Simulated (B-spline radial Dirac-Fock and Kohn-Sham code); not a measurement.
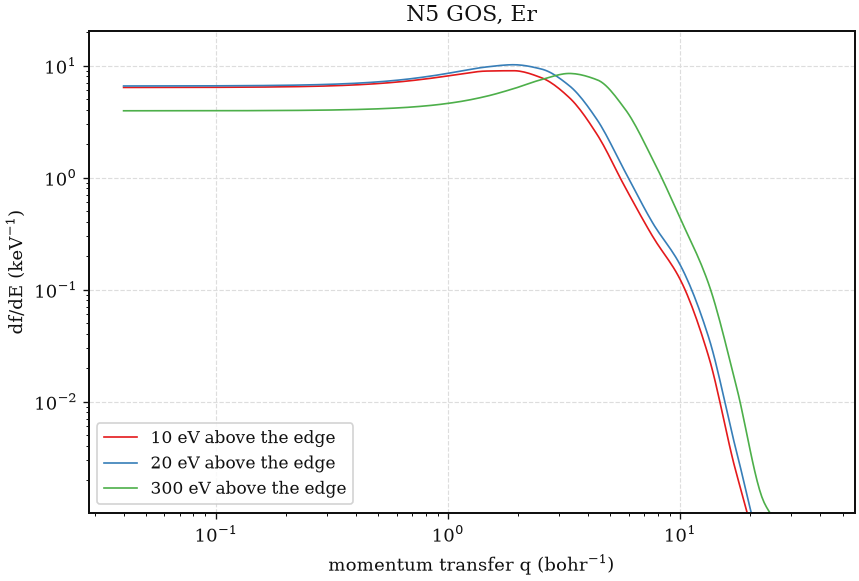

The generalised oscillator strength of one subshell against momentum transfer, at the energies in the key. It refers to atomic Er, N5 (4d5/2) edge at 167.6 eV. Method: first Born approximation, a Dirac–Hartree–Slater potential with a Latter tail, continuum alone (no white lines) (computed with a B-spline radial atomic code).

Question: Is there a maximum at finite q at 300 eV above the edge?

Answer: Yes, 8.49 keV⁻¹ near q = 3.3 bohr⁻¹.

Question: What is the optical limit 300 eV above the edge?

Answer: 3.94 keV⁻¹.
